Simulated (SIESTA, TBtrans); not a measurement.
## Green-function transport: 7 layers of MgO(001) between ordered CoFe, Fe at both faces (100) leads (relaxed at zero bias, lead layers held)

A study of how the conductance of 7 layers of MgO(001) between ordered CoFe, Fe at both faces (100) leads (relaxed at zero bias, lead layers held) changes with the level of theory. The current runs along the third cell vector; the first and last atoms are layers of the leads.

Calculated with SIESTA 5.4.2 and TBtrans 5.4.2; PBE, numerical atomic orbitals (DZP), PseudoDojo norm-conserving files converted to PSML; other levels are named step by step, in the first sound run; inputs show where later runs differ.

### Step 1. The structure

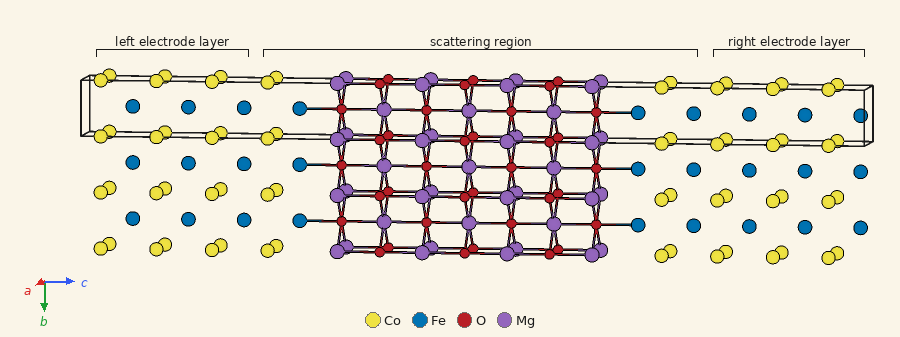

Start, viewed from the side, with the c axis across the page; cobalt yellow, iron blue, oxygen red, magnesium purple. 1×3×1 cells are drawn. Some periodic images of atoms are drawn too.

The cell holds 31 atoms: 8 Co, 9 Fe, 7 O and 7 Mg. Cell: a = 2.857 Å, b = 2.857 Å, c = 40.236 Å, α = 90.0°, β = 90.0°, γ = 90.0°. Regions: left electrode layer, 6 atoms (3 Co and 3 Fe); scattering region, 19 atoms (2 Co, 3 Fe, 7 O and 7 Mg); right electrode layer, 6 atoms (3 Co and 3 Fe). The structure's axis is c.

### Step 2. Relaxation with the leads held

The cell was put together by a script, and a conductance hangs on how the channel binds, so the channel relaxes first, in a cell of fixed length. The input lists the atoms that are held; the electrode layers are among them, since they must match the electrode run.

Contents of RELAX.fdf:

```
SystemLabel RELAX
NumberOfAtoms 31
NumberOfSpecies 4
%block ChemicalSpeciesLabel
  1 27 Co
  2 26 Fe
  3 8 O
  4 12 Mg
%endblock ChemicalSpeciesLabel
LatticeConstant 1.0 Ang
%block LatticeVectors
  2.857000 0.000000 0.000000
  0.000000 2.857000 0.000000
  0.000000 0.000000 40.236000
%endblock LatticeVectors
AtomicCoordinatesFormat Ang
%block AtomicCoordinatesAndAtomicSpecies
  0.000000 0.000000 0.714250 1
  1.428500 1.428500 2.142750 2
  0.000000 0.000000 3.571250 1
  1.428500 1.428500 4.999750 2
  0.000000 0.000000 6.428250 1
  1.428500 1.428500 7.856750 2
  0.000000 0.000000 9.285250 1
  1.428500 1.428500 10.713750 2
  1.428500 1.428500 12.863750 3
  0.000000 0.000000 12.863750 4
  0.000000 0.000000 15.043750 3
  1.428500 1.428500 15.043750 4
  1.428500 1.428500 17.223750 3
  0.000000 0.000000 17.223750 4
  0.000000 0.000000 19.403750 3
  1.428500 1.428500 19.403750 4
  1.428500 1.428500 21.583750 3
  0.000000 0.000000 21.583750 4
  0.000000 0.000000 23.763750 3
  1.428500 1.428500 23.763750 4
  1.428500 1.428500 25.943750 3
  0.000000 0.000000 25.943750 4
  1.428500 1.428500 28.093750 2
  0.000000 0.000000 29.522250 1
  1.428500 1.428500 30.950750 2
  0.000000 0.000000 32.379250 1
  1.428500 1.428500 33.807750 2
  0.000000 0.000000 35.236250 1
  1.428500 1.428500 36.664750 2
  0.000000 0.000000 38.093250 1
  1.428500 1.428500 39.521750 2
%endblock AtomicCoordinatesAndAtomicSpecies
%block DM.InitSpin
  1 1.80
  2 2.60
  3 1.80
  4 2.60
  5 1.80
  6 2.60
  7 1.80
  8 2.60
  23 2.60
  24 1.80
  25 2.60
  26 1.80
  27 2.60
  28 1.80
  29 2.60
  30 1.80
  31 2.60
%endblock DM.InitSpin
XC.Functional GGA
XC.Authors PBE
PAO.BasisSize DZP
PAO.EnergyShift 0.01 Ry
PAO.SplitNorm 0.15
Mesh.Cutoff 200 Ry
ElectronicTemperature 1200 K
Spin polarized
MaxSCFIterations 100
SCF.MustConverge false
SCF.DM.Tolerance 0.001
SCF.H.Tolerance 0.01 eV
SCF.Mixer.Method Pulay
SCF.Mixer.Weight 0.1
SCF.Mixer.History 8
WriteMullikenPop 1
%block kgrid.MonkhorstPack
  4 0 0 0.0
  0 4 0 0.0
  0 0 1 0.0
%endblock kgrid.MonkhorstPack
Diag.ParallelOverK true
MD.TypeOfRun Broyden
MD.Steps 14
MD.MaxForceTol 0.1 eV/Ang
MD.MaxDispl 0.15 Ang
Geometry.Must.Converge false
WriteForces true
WriteMDXmol true
%block Geometry.Constraints
  atom [1 -- 6]
  atom [26 -- 31]
%endblock Geometry.Constraints
```

On the command line:

```
> OMP_NUM_THREADS=1 mpirun -n 4 siesta RELAX.fdf > relax.out
```

The program printed:

```text
[set-up: chosen lines alone; mixer, timer, moment and ruler lines and repeats of a warning are left out throughout]
                           *  WELCOME TO SIESTA  *
reinit: Reading from file RELAX.fdf
reinit: System Label: RELAX
Semicore shell(s) with  8 electrons included in the valence for Co
Semicore shell(s) with  8 electrons included in the valence for Fe
Semicore shell(s) with  8 electrons included in the valence for Mg
%block PAO.Basis                 # Define Basis set
# WARNING: This information might be incomplete!
Co                    5                    # Species label, number of l-shells
 n=3   0   1                         # n, l, Nzeta
   2.290
   1.000
 n=4   0   2                         # n, l, Nzeta
   6.393      4.640
   1.000      1.000
 n=3   1   1                         # n, l, Nzeta
   2.537
   1.000
 n=4   1   1                         # n, l, Nzeta
   6.393
   1.000
 n=3   2   2                         # n, l, Nzeta
   3.921      2.439
   1.000      1.000
Fe                    5                    # Species label, number of l-shells
 n=3   0   1                         # n, l, Nzeta
   2.379
   1.000
 n=4   0   2                         # n, l, Nzeta
   6.575      4.796
   1.000      1.000
 n=3   1   1                         # n, l, Nzeta
   2.635
   1.000
 n=4   1   1                         # n, l, Nzeta
   6.575
   1.000
 n=3   2   2                         # n, l, Nzeta
   4.098      2.575
   1.000      1.000
O                     2                    # Species label, number of l-shells
 n=2   0   2                         # n, l, Nzeta
   3.532      2.299
   1.000      1.000
 n=2   1   2 P   1                   # n, l, Nzeta, Polarization, NzetaPol
   4.300      2.782
   1.000      1.000
Mg                    4                    # Species label, number of l-shells
 n=2   0   1                         # n, l, Nzeta
   2.332
   1.000
 n=3   0   2                         # n, l, Nzeta
   7.124      5.248
   1.000      1.000
 n=2   1   1                         # n, l, Nzeta
   2.593
   1.000
 n=3   1   1                         # n, l, Nzeta
   7.124
   1.000
%endblock PAO.Basis
siesta: System type = bulk
initatomlists: Number of atoms, orbitals, and projectors:     31   477   453
redata: Spin configuration                          = collinear
redata: Mesh Cutoff                                 =   200.0000 Ry
redata: Max. number of SCF Iter                     =      100
Total number of electrons:   392.000000
siesta: k-grid: Number of k-points = 11
  [ 1 -- 6 ]
  [ 26 -- 31 ]
                        Begin Broyden opt. move =      0
Attempting to read DM from file... Failed...
InitMesh: MESH = 30 x 30 x 360 = 324000
InitMesh: Mesh cutoff (required, used) =   200.000   221.247 Ry
[...]
iscf     Eharris(eV)        E_KS(eV)     FreeEng(eV)     dDmax    Ef(eV) dHmax(eV)
   scf:    1   -78010.174367   -78337.535047   -78338.137638  0.626336 -1.797152 84.251066
   scf:    2    21491.136209   -45950.540967   -45951.397817  1.067585 -4.423936**********
   scf:    3   -63602.890182   -77211.460080   -77212.376129  1.072933 -2.768970376.106735
   scf:    4   -78496.048399   -78387.126430   -78387.773166  0.421033 -2.581822 59.923763
   scf:    5   -78408.087189   -78436.810761   -78437.335197  0.174703 -2.731284 41.269339
   scf:    6   -78332.573277   -78414.701490   -78415.222187  0.124948 -2.784920 70.568932
   scf:    7   -78426.698227   -78447.336548   -78447.783933  0.222320 -3.198762 26.054859
   scf:    8   -78423.372337   -78455.388659   -78455.907220  0.224033 -3.505310 29.551260
   scf:    9   -78455.332866   -78458.104069   -78458.631554  0.076317 -3.573076 25.356569
   scf:   10   -78467.729586   -78465.538382   -78466.060495  0.084966 -3.613781  9.524145
   scf:   11   -78465.269946   -78465.780476   -78466.319485  0.020627 -3.689456 12.126649
   scf:   12   -78467.865969   -78467.423661   -78467.957097  0.020150 -3.743308  3.035884
[... 174 or more further cycles, with the geometry moves between them ...]
   scf:   10   -78468.021001   -78468.015949   -78468.424878  0.001271 -3.940341  0.935662
   scf:   11   -78468.021637   -78468.023155   -78468.431982  0.002822 -3.938463  0.145080
   scf:   12   -78468.023077   -78468.023217   -78468.432059  0.000453 -3.938538  0.110947
   scf:   13   -78468.023293   -78468.023319   -78468.432170  0.000286 -3.938829  0.047522
   scf:   14   -78468.023377   -78468.023357   -78468.432191  0.000172 -3.938772  0.011901
   scf:   15   -78468.023362   -78468.023364   -78468.432183  0.000126 -3.938749  0.037242
   scf:   16   -78468.023386   -78468.023375   -78468.432183  0.000043 -3.938735  0.038537
   scf:   17   -78468.023382   -78468.023379   -78468.432187  0.000034 -3.938743  0.030439
   scf:   18   -78468.023429   -78468.023405   -78468.432186  0.000090 -3.938723  0.034645
   scf:   19   -78468.023465   -78468.023436   -78468.432193  0.000099 -3.938718  0.019464
   scf:   20   -78468.023449   -78468.023447   -78468.432194  0.000089 -3.938739  0.013728
   scf:   21   -78468.023468   -78468.023458   -78468.432196  0.000064 -3.938733  0.002745
SCF Convergence by DM+H criterion
max |DM_out - DM_in|         :     0.0000639235
max |H_out - H_in|      (eV) :     0.0027450868
SCF cycle converged after 21 iterations
[...]
siesta: E_KS(eV) =           -78468.0235
[...]
Max    0.096965    constrained
[...]
outcoor: Relaxed atomic coordinates (Ang):
[...]
siesta: Final energy (eV):
siesta:  Band Struct. =  -14117.321667
siesta:       Kinetic =   37528.475918
siesta:       Hartree =   86085.499564
siesta:         Edftu =       0.000000
siesta:       Eso     =       0.000000
siesta:    Ext. field =       0.000000
siesta:         Exch. =  -12146.021542
siesta:         Corr. =    -649.262678
siesta:     Bulk bias =       0.000000
siesta:   Exch.-corr. =  -12795.284220
siesta:  Ion-electron = -211976.263390
siesta:       Ion-ion =   22689.548669
siesta:       Ekinion =       0.000000
siesta: D3 dispersion =       0.000000
siesta:         Total =  -78468.023458
siesta:         Fermi =      -3.938733
siesta: Atomic forces (eV/Ang):
siesta:      1   -0.000000    0.000000    0.014365
siesta:      2    0.000000    0.000000    0.002701
siesta:      3   -0.000000    0.000000   -0.001316
siesta:      4   -0.000000    0.000000    0.004764
siesta:      5    0.000000   -0.000000    0.017241
siesta:      6    0.000000   -0.000000   -0.238104
siesta:      7   -0.000000    0.000001   -0.006817
siesta:      8    0.000000   -0.000000    0.000149
siesta:      9   -0.000001   -0.000000   -0.001416
siesta:     10    0.000001    0.000000   -0.003669
siesta:     11    0.000000    0.000000   -0.010912
siesta:     12   -0.000000   -0.000000    0.012039
siesta:     13   -0.000000    0.000000    0.014086
siesta:     14   -0.000000    0.000000    0.012484
siesta:     15   -0.000000   -0.000001    0.004208
siesta:     16    0.000000    0.000001    0.010801
siesta:     17   -0.000001   -0.000000   -0.003496
siesta:     18    0.000000   -0.000000   -0.005516
siesta:     19    0.000000   -0.000000    0.013013
siesta:     20    0.000000   -0.000000   -0.001678
siesta:     21    0.000000   -0.000000    0.021065
siesta:     22   -0.000000    0.000001    0.045289
siesta:     23   -0.000001    0.000001    0.017413
siesta:     24    0.000001   -0.000000    0.046116
siesta:     25   -0.000000   -0.000000    0.096965
siesta:     26    0.000000   -0.000000    0.062206
siesta:     27   -0.000000   -0.000000    0.007040
siesta:     28   -0.000000    0.000000    0.002334
siesta:     29    0.000000   -0.000000    0.008278
siesta:     30    0.000000   -0.000000   -0.030474
siesta:     31   -0.000000    0.000000   -0.003130
siesta: ----------------------------------------
siesta:    Tot   -0.000001    0.000001    0.106030
[...]
WARNING: BASIS_ENTHALPY and BASIS_HARRIS_ENTHALPY files are deprecated. They will be removed in future releases.
[...]
Mulliken Atomic Populations:
Atom #   charge [q] valence [e]      Sz [e]  Species
     1    -0.010997   17.010997    1.775343  Co
     2     0.011386   15.988614    2.981305  Fe
     3    -0.012114   17.012114    1.780868  Co
     4     0.012666   15.987334    2.989137  Fe
     5    -0.014322   17.014322    1.782014  Co
     6     0.021631   15.978369    2.977749  Fe
     7    -0.064614   17.064614    1.786445  Co
     8     0.109387   15.890613    3.048345  Fe
     9    -0.913343    6.913343    0.031801  O
    10     0.868972    9.131028   -0.054400  Mg
    11    -1.014731    7.014731    0.001801  O
    12     1.006509    8.993491    0.004581  Mg
    13    -1.018381    7.018381    0.000197  O
    14     1.013910    8.986090    0.000118  Mg
    15    -1.016302    7.016302    0.000085  O
    16     1.016135    8.983865    0.000112  Mg
    17    -1.018390    7.018390    0.000201  O
    18     1.014010    8.985990    0.000131  Mg
    19    -1.013909    7.013909    0.001846  O
    20     1.005794    8.994206    0.004556  Mg
    21    -0.917037    6.917037    0.031705  O
    22     0.870613    9.129387   -0.053790  Mg
    23     0.109679   15.890321    3.051534  Fe
    24    -0.064008   17.064008    1.785218  Co
    25     0.020657   15.979343    2.976407  Fe
    26    -0.015936   17.015936    1.782673  Co
    27     0.013396   15.986604    2.989249  Fe
    28    -0.012164   17.012164    1.781607  Co
    29     0.012089   15.987911    2.981513  Fe
    30    -0.011348   17.011348    1.775387  Co
    31     0.010761   15.989239    2.978176  Fe
-------------------------------------------
 Total    -0.000000               41.191913
[...]
Job completed
Job completed
```

It took 11 min on 4 MPI ranks of Arm Neoverse V2, shared host; peak memory 1.2 GiB.

Relaxation path:

```csv
step,energy less that of the first step (eV)
1,0.0000
2,-0.0549
3,-0.0920
4,-0.1034
5,-0.1043
6,-0.1070
```

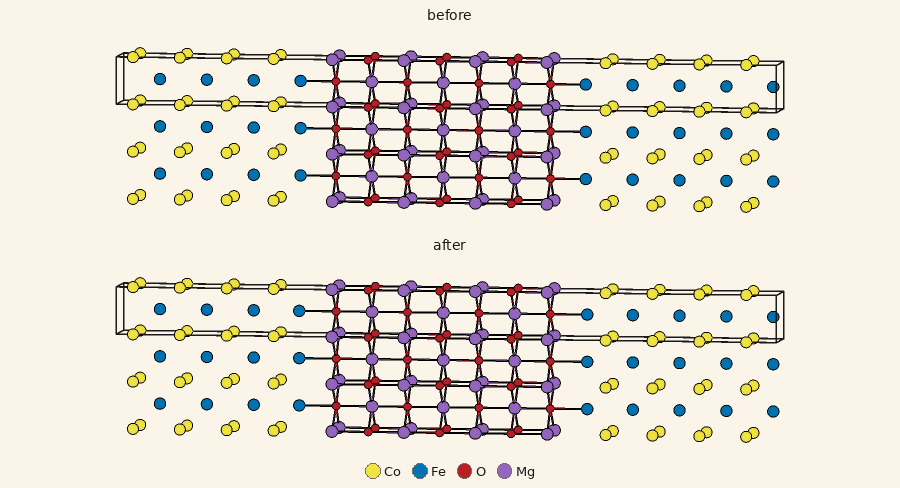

The structure before and after the relaxation, drawn at the same scale.

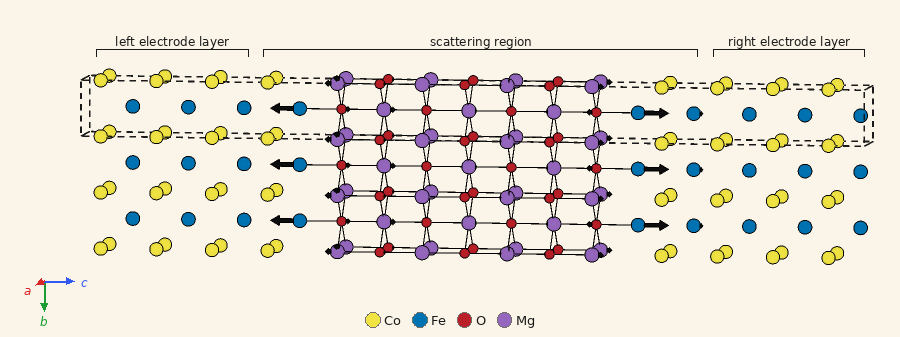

Displacements in the relaxation, exaggerated; the longest in the cell stands for 0.09 Å. 1×3×1 cells are drawn. Some periodic images of atoms are drawn too.

The atoms that moved most (Å):

```csv
atom,dx,dy,dz,length
Fe23,0.000,0.000,0.090,0.090
Fe8,0.000,0.000,-0.085,0.085
Mg10,0.000,0.000,-0.023,0.023
O21,0.000,0.000,-0.022,0.022
Mg12,0.000,0.000,0.021,0.021
Mg22,0.000,0.000,0.021,0.021
O9,0.000,0.000,0.018,0.018
Fe25,0.000,0.000,0.013,0.013
```

The relaxed structure:

```xyz
31
Lattice="2.8570 0.0000 0.0000 0.0000 2.8570 0.0000 0.0000 0.0000 40.2360" Properties=species:S:1:pos:R:3 pbc="T T T"
Co    0.0000    0.0000    0.7143
Fe    1.4285    1.4285    2.1428
Co    0.0000    0.0000    3.5713
Fe    1.4285    1.4285    4.9998
Co    0.0000    0.0000    6.4283
Fe    1.4285    1.4285    7.8568
Co    0.0000    0.0000    9.2897
Fe    1.4285    1.4285   10.6286
O     1.4285    1.4285   12.8820
Mg    0.0000    0.0000   12.8404
O     0.0000    0.0000   15.0517
Mg    1.4285    1.4285   15.0650
O     1.4285    1.4285   17.2268
Mg    0.0000    0.0000   17.2226
O     0.0000    0.0000   19.4043
Mg    1.4285    1.4285   19.4110
O     1.4285    1.4285   21.5793
Mg    0.0000    0.0000   21.5782
O     0.0000    0.0000   23.7579
Mg    1.4285    1.4285   23.7566
O     1.4285    1.4285   25.9221
Mg    0.0000    0.0000   25.9644
Fe    1.4285    1.4285   28.1837
Co    0.0000    0.0000   29.5244
Fe    1.4285    1.4285   30.9641
Co    0.0000    0.0000   32.3793
Fe    1.4285    1.4285   33.8078
Co    0.0000    0.0000   35.2363
Fe    1.4285    1.4285   36.6648
Co    0.0000    0.0000   38.0933
Fe    1.4285    1.4285   39.5218
```

This step gave:

```
free energy                            : -78468.4322 eV
Fermi energy                           : -3.939 eV
orbitals                               : 477
largest force component on a free atom : 0.09696 eV/Å
geometry steps                         : 7
```

Mulliken moment by element, in μB:

| element | atoms | mean | spread (r.m.s.) | least | largest |
| --- | --- | --- | --- | --- | --- |
| Co | 8 | 1.78 | 0.00 | 1.77 | 1.79 |
| Fe | 9 | 3.00 | 0.03 | 2.98 | 3.05 |
| O | 7 | 0.01 | 0.01 | 0.00 | 0.03 |
| Mg | 7 | -0.01 | 0.03 | -0.06 | 0.01 |

The atoms farthest from the mean of their element:

| atom | x, y, z (Å) | Mulliken moment (μB) |
| --- | --- | --- |
| Fe23 | 1.43, 1.43, 28.18 | 3.05 |
| Fe8 | 1.43, 1.43, 10.63 | 3.05 |
| Mg10 | 0.00, 0.00, 12.84 | -0.06 |
| Mg22 | 0.00, 0.00, 25.96 | -0.05 |
| O9 | 1.43, 1.43, 12.88 | 0.03 |
| O21 | 1.43, 1.43, 25.92 | 0.03 |
| Fe25 | 1.43, 1.43, 30.96 | 2.98 |
| Mg12 | 1.43, 1.43, 15.07 | 0.01 |

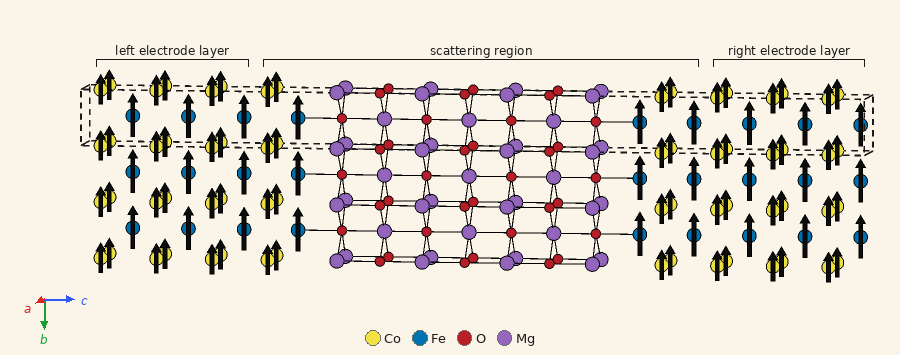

Mulliken moment as arrows, the longest 3.05 μB. Up and down stand for the sign. Arrows give size and sign along the axis of quantisation, drawn up and down the page. 1×3×1 cells are drawn. Some periodic images of atoms are drawn too.

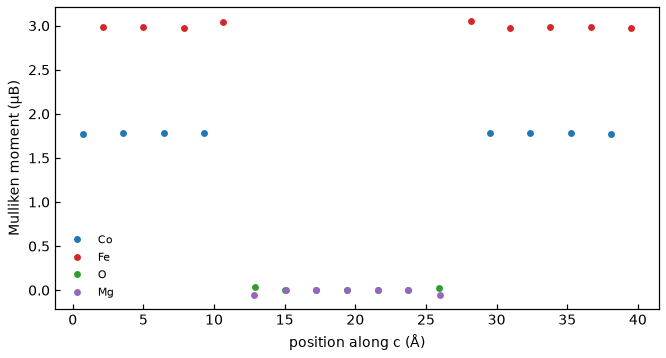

Mulliken moment along the cell.

The path lists 6 of the run's 7 geometries; the energy of the last one is missing from the table. From the first geometry to the last the energy changes by -0.110 eV.

[end of part 1 of 5]

[Logs are printed without paths, hosts, clocks, repeated set-up lines and the standing remarks that a program may print on its own settings, such as how far it seeks lower states.]

[Hosts, paths, dates, database ids (printed as entryN), source tags and the programs' standing remarks are cut or masked in the printed files.]

[The hand estimate by Mott's formula is printed only where it lies within 25 % of the full integral.]
